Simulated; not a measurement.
BH₂ClF: several calculations on one system

**1. Relaxation**

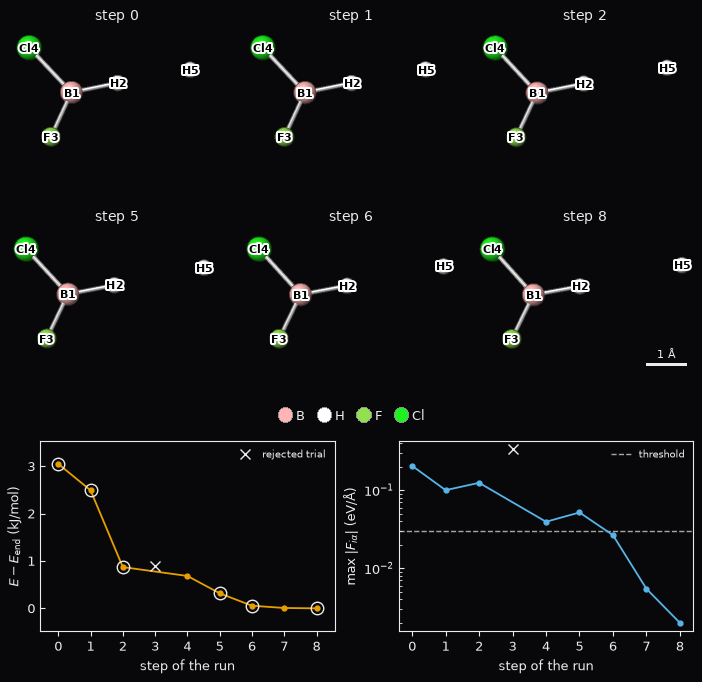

Frames of a relaxation of BH2ClF (multiplicity 2), marked on the history of the run. A ball-and-stick model, seen at a tilt.

The run was meant to prepare an end point of a later path (reaction) calculation, from a guessed geometry; whether the relaxed structure still is that end point isn't judged here.

Level of theory: UKS B3LYP-D4/cc-pVDZ. Set-up: collinear spin; force threshold 0.03 eV/Å; at most 50 steps.

> Describe the path.

After 7 accepted moves (8 points after the start) the energy has fallen by 3.05 kJ/mol. Largest force component: 0.2 eV/Å at the start, 0.002 eV/Å at the end. The line search rejected the trial step at point 3 of the run, counted from 0. The atom that moves furthest after the best rigid fit is H5 (0.62 Å). By element the largest moves are H 0.62 Å, F 0.18 Å, B 0.16 Å, Cl 0.12 Å. From step 0 to 1: H5 moves most (0.04 Å), energy −0.56 kJ/mol. From step 1 to 2: H5 moves most (0.19 Å), energy −1.62 kJ/mol. From step 2 to 5: H5 moves most (0.13 Å), energy −0.55 kJ/mol. From step 5 to 6: H5 moves most (0.14 Å), energy −0.26 kJ/mol. From step 6 to 8: H5 moves most (0.11 Å), energy −0.06 kJ/mol.

**2. Relaxation**

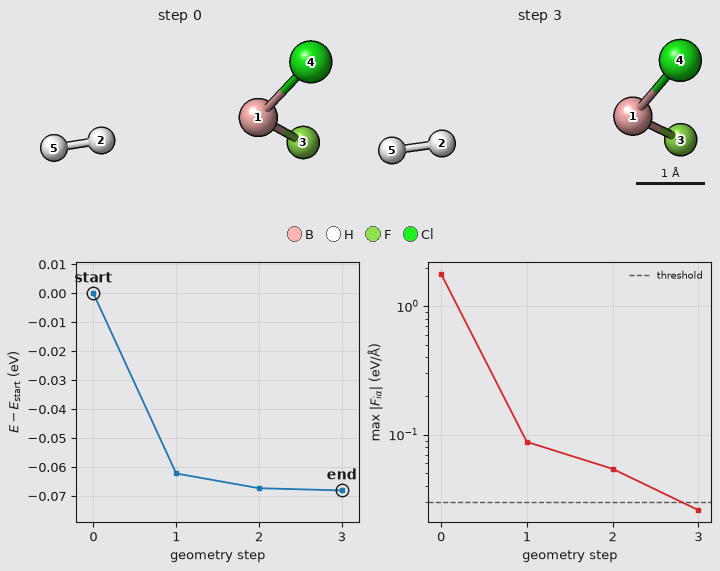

First and last geometry of a relaxation of BH2ClF (multiplicity 2), with the history of the run. The picture is a ball-and-stick view, seen from a free direction.

The run was meant to prepare an end point of a later path (reaction) calculation, from a guessed geometry; whether the relaxed structure still is that end point isn't judged here.

Theory: UKS B3LYP-D4/cc-pVDZ. (collinear spin; force threshold 0.03 eV/Å; at most 50 steps)

Question: Did the run converge, and what did it change?

Answer: It converged. H5 moves most after the best rigid fit: 0.34 Å. By element the largest moves are H 0.34 Å, F 0.26 Å, B 0.23 Å, Cl 0.14 Å. Near-neighbour distances that change, for instance: H2–H5 0.723 → 0.763 Å. After 3 geometry steps the energy has fallen by 0.068 eV. Largest force component: 1.8 eV/Å at the start, 0.026 eV/Å at the end.

```json
{"step": "0", "E − E(0), eV": "0.0000", "largest force component, eV/Å": "1.7897"}
{"step": "1", "E − E(0), eV": "-0.0622", "largest force component, eV/Å": "0.0878"}
{"step": "2", "E − E(0), eV": "-0.0673", "largest force component, eV/Å": "0.0542"}
{"step": "3", "E − E(0), eV": "-0.0680", "largest force component, eV/Å": "0.0258"}
```

Limits of the set-up: the start holds two separate molecules, 2.4 Å apart at their closest, whose relative position is a soft coordinate.

**3. Path**

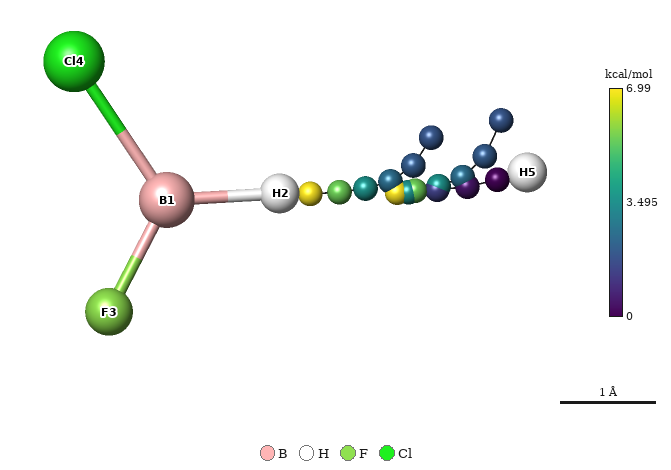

A search for the minimum-energy path of BH2ClF (multiplicity 2), made up at the start of BHClF and H by the nudged elastic band. Images are numbered from 0 (start) to 10 (end). The start is drawn whole; smaller spheres mark the moving atoms (H) in the later images, joined by lines and coloured by the energy of the image relative to the start. Style: ball-and-stick. Shown face on.

Theory: UKS B3LYP-D4/cc-pVDZ.

Input
```yaml
crystal:
  periodic: [false, false, false]
  atoms:
    - { symbol: B, position_ang: [-0.02193, 0.0, -0.242803] }
    - { symbol: H, position_ang: [0.007047, 0.0, 0.955272] }
    - { symbol: F, position_ang: [1.10172, 0.0, -0.94572] }
    - { symbol: Cl, position_ang: [-1.555095, 0.0, -1.107916] }
    - { symbol: H, position_ang: [0.000558, 0.0, 3.591166] }
magnetization:
  spin_polarized: true
  initial_magnetization: 1
basis:
  gaussian: { orbitals: cc-pVDZ }
hamiltonian:
  xc: b3lyp
  dispersion: d4
neb:
  order_check: false
  images: 9
  f_tol: 0.03
  max_iterations: 60
  final_atoms:
    - { symbol: B, position_ang: [0.06741207, 0.0, -0.58440378] }
    - { symbol: H, position_ang: [-0.02765733, 0.0, 2.33073315] }
    - { symbol: F, position_ang: [1.12493082, 0.0, -1.36941522] }
    - { symbol: Cl, position_ang: [-1.57238056, 0.0, -1.220289] }
    - { symbol: H, position_ang: [-0.06000501, 0.0, 3.09337384] }
  initial_path:
    images:
      - { positions_ang: [[-0.02193, 0.0, -0.242803], [0.007047, 0.0, 0.955272], [1.10172, 0.0, -0.94572], [-1.555095, 0.0, -1.107916], [0.000558, 0.0, 3.591166]] }
      - { positions_ang: [[-0.01771336, 0.0, -0.19427748], [0.00601009, 0.0, 1.05218201], [1.10957789, 0.0, -0.88904097], [-1.56675473, 0.0, -1.07176143], [0.00118012, 0.0, 3.35289687]] }
      - { positions_ang: [[-0.01349672, 0.0, -0.14575196], [0.00497318, 0.0, 1.14909202], [1.11743578, 0.0, -0.83236195], [-1.57841447, 0.0, -1.03560686], [0.00180224, 0.0, 3.11462774]] }
      - { positions_ang: [[-0.00928008, 0.0, -0.09722643], [0.00393626, 0.0, 1.24600204], [1.12529366, 0.0, -0.77568292], [-1.5900742, 0.0, -0.99945229], [0.00242436, 0.0, 2.87635862]] }
      - { positions_ang: [[-0.00506344, 0.0, -0.04870091], [0.00289935, 0.0, 1.34291205], [1.13315155, 0.0, -0.7190039], [-1.60173394, 0.0, -0.96329773], [0.00304648, 0.0, 2.63808949]] }
      - { positions_ang: [[-0.0008468, 0.0, -0.00017539], [0.00186244, 0.0, 1.43982206], [1.14100944, 0.0, -0.66232487], [-1.61339367, 0.0, -0.92714316], [0.0036686, 0.0, 2.39982036]] }
      - { positions_ang: [[0.01280497, 0.0, -0.11702107], [-0.00404152, 0.0, 1.61800428], [1.13779372, 0.0, -0.80374294], [-1.60519105, 0.0, -0.98577233], [-0.00906612, 0.0, 2.53853106]] }
      - { positions_ang: [[0.02645675, 0.0, -0.23386675], [-0.00994547, 0.0, 1.7961865], [1.13457799, 0.0, -0.94516101], [-1.59698843, 0.0, -1.04440149], [-0.02180084, 0.0, 2.67724175]] }
      - { positions_ang: [[0.04010852, 0.0, -0.35071242], [-0.01584942, 0.0, 1.97436871], [1.13136227, 0.0, -1.08657908], [-1.5887858, 0.0, -1.10303066], [-0.03453556, 0.0, 2.81595245]] }
      - { positions_ang: [[0.0537603, 0.0, -0.4675581], [-0.02175338, 0.0, 2.15255093], [1.12814655, 0.0, -1.22799715], [-1.58058318, 0.0, -1.16165983], [-0.04727028, 0.0, 2.95466315]] }
      - { positions_ang: [[0.06741207, 0.0, -0.58440378], [-0.02765733, 0.0, 2.33073315], [1.12493082, 0.0, -1.36941522], [-1.57238056, 0.0, -1.220289], [-0.06000501, 0.0, 3.09337384]] }
```

Launched with:
```bash
dft run input.yaml --threads 1 --pin off --max-ram 2048MiB --backend cpu --events-out ev --progress --plain --runs-dir out
```

Describe the path and its energy.

Answer. A hydrogen atom shifts from one atom to another. Breaking: B1–H2 (1.20 → 1.54 at the top → 2.92 Å). Forming: H2–H5 (2.64 → 0.92 at the top → 0.76 Å). Forward barrier 7.0 kcal/mol, backward barrier 5.1 kcal/mol, with image 5 at the top; the reaction energy is +1.9 kcal/mol. The band converged in 7 iterations. The largest component of the band force went from 2.1 to 0.017 eV/Å. The climbing image converged on the top of the path. Its vibrational analysis gives 2 imaginary modes over 30i cm⁻¹, so it isn't confirmed as a transition state.

Limits of the set-up: the start holds two separate molecules, 2.6 Å apart at their closest, whose relative position is a soft coordinate.

Cost: 2.6 min on 1 thread of Arm Neoverse V1, with other jobs on the host, peak memory 0.13 GiB.
